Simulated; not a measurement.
# CH4FSi (SMILES C[SiH]F) (doublet): what the fields show

The calculation's input:

```
crystal:
  periodic: [false, false, false]
  atoms:
    - {symbol: C, position_ang: [-0.064946, -0.006749, -0.839935]}
    - {symbol: F, position_ang: [2.259827, -1.061365, 0.499709]}
    - {symbol: Si, position_ang: [0.961357, -0.069235, 0.753353]}
    - {symbol: H, position_ang: [0.501176, 0.445764, -1.677880]}
    - {symbol: H, position_ang: [-0.985454, 0.590001, -0.675441]}
    - {symbol: H, position_ang: [-0.360605, -1.037167, -1.133898]}
    - {symbol: H, position_ang: [0.151615, -0.676650, 1.879392]}
basis:
  gaussian:
    orbitals: def2-TZVPD
magnetization:
  spin_polarized: true
  initial_magnetization: 1
hamiltonian:
  xc: {name: PBE0}
output: {forces: true, orbitals: {seedname: orbitals}}
```

Run with:

```sh
dft run input.yaml --threads 1 --pin off --max-ram 2610MiB --events-out events.jsonl --progress --plain --runs-dir runs
```

Geometry: BLYP-D3(BJ)/def2-SVP.

Method: isolated molecule in a Gaussian basis; Kohn-Sham density functional theory, functional PBE0.

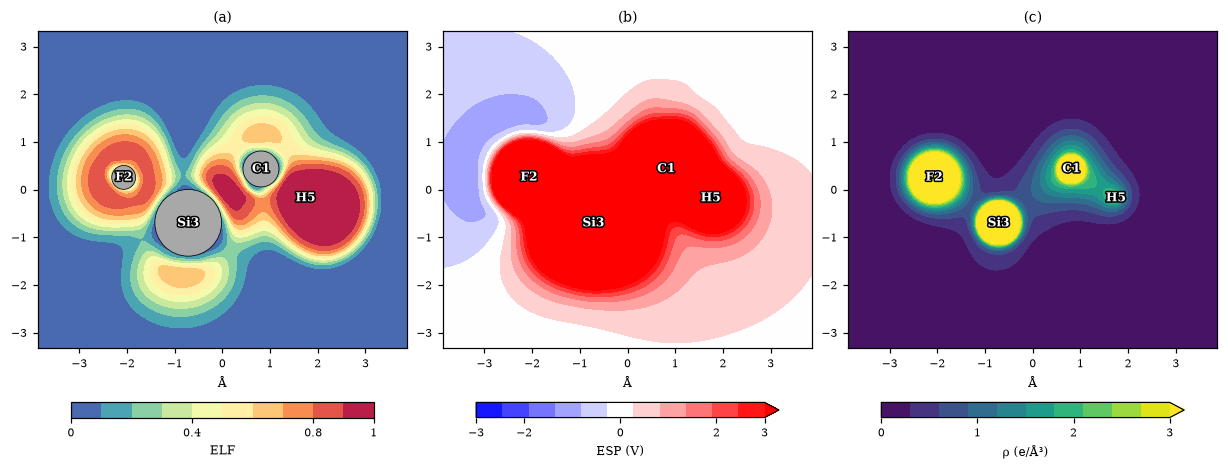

Figure 1. (a) electron localisation function; (b) molecular electrostatic potential; (c) total electron density on the plane of atoms C1, Si3 and F2. Grey discs cover the atomic cores in the ELF map.

What do the fields say about this system?

Answer. The section cuts through C, F, Si and H sites.
Si–F (1.65 Å): the density is about 1 e/Å³ at the midpoint; the ELF peaks at about 0.85 in the valence shell of F, 0.6 Å from its nucleus, and is about 0.55 at the midpoint.
C–Si (1.90 Å): the density is about 0.93 e/Å³ at the midpoint; the ELF peaks at about 0.95 between the atoms: a covalent bond.
C–H (1.11 Å): the density is about 1.9 e/Å³ at the midpoint; the ELF climbs to about 1 towards the hydrogen, as it does in any bond to H: a covalent bond by its length.
The ELF also peaks beside F2, away from the bonds: non-bonding electrons, paired or unpaired.
In this plane, outside the dense part of the molecule, the potential is most negative (−1.2 V) near F2.

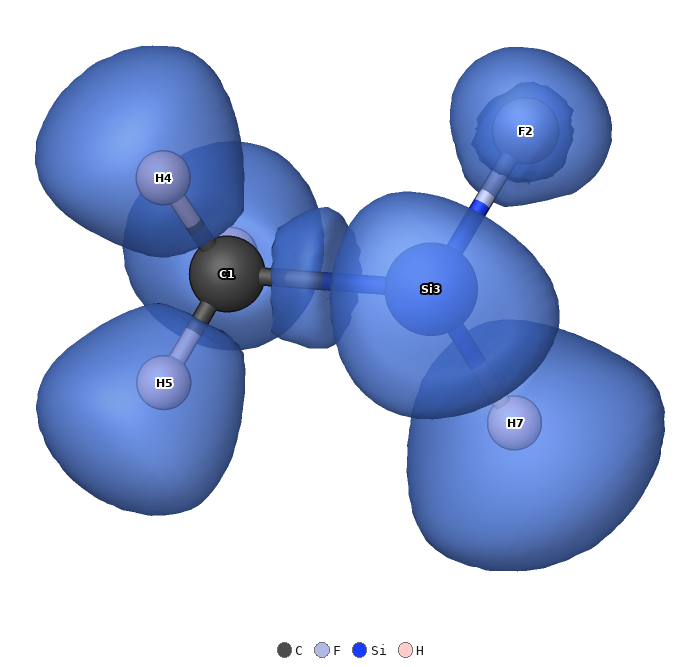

Figure 2. Isosurface of the ELF at 0.8 (blue), seen across its widest extent. Core shells and regions of very low density are left out.

Identify the bonds, lone pairs and shells in this picture.

Answer. The surface consists of one region between bonded C–Si atoms (shared pairs), four regions around hydrogen nuclei, one lobe on Si, pointing away from the bonds (non-bonding electrons) and one region wrapped around F (its lone pairs, merged into a ring or cap).

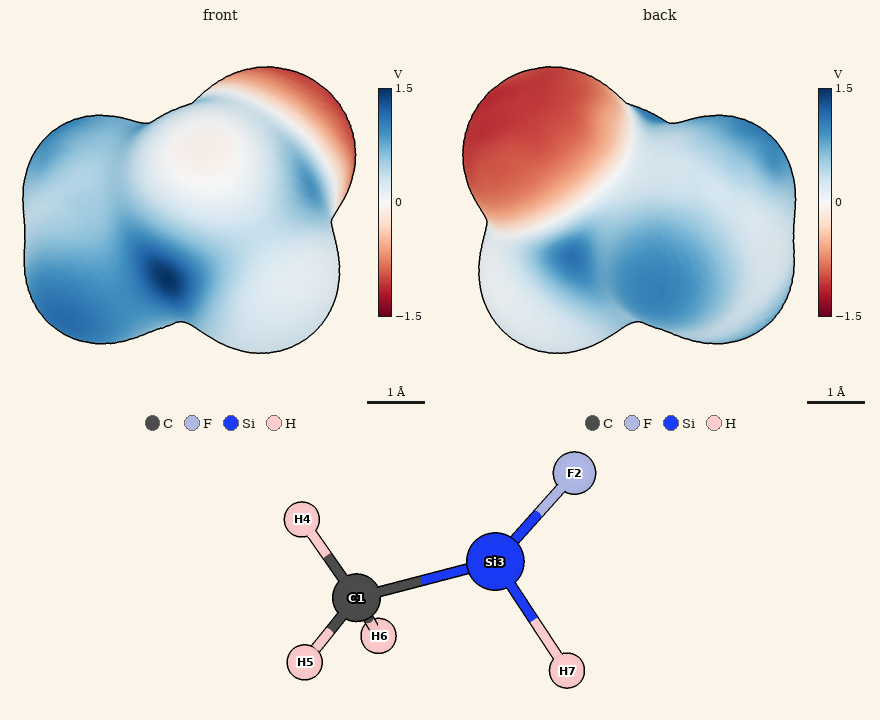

Figure 3. The electrostatic potential painted on the density surface at 0.002 e/bohr³, seen from the front and from behind; the colour scale runs from red (negative) to blue (positive). The bare structure is drawn below in the same view.

Describe the electrostatic potential map.

Answer. The most negative region (about −1.1 V) lies over F2, the most positive (about +1.4 V) over Si3.

What dipole moment does the calculation give?

Answer. Its dipole moment is 1.92 D.

Time and hardware: the run behind this (7 atoms in its input) needed 6.9 s (wall time) on one thread of Arm Neoverse V1. The host was shared, so the time is rough. The program was a development build.
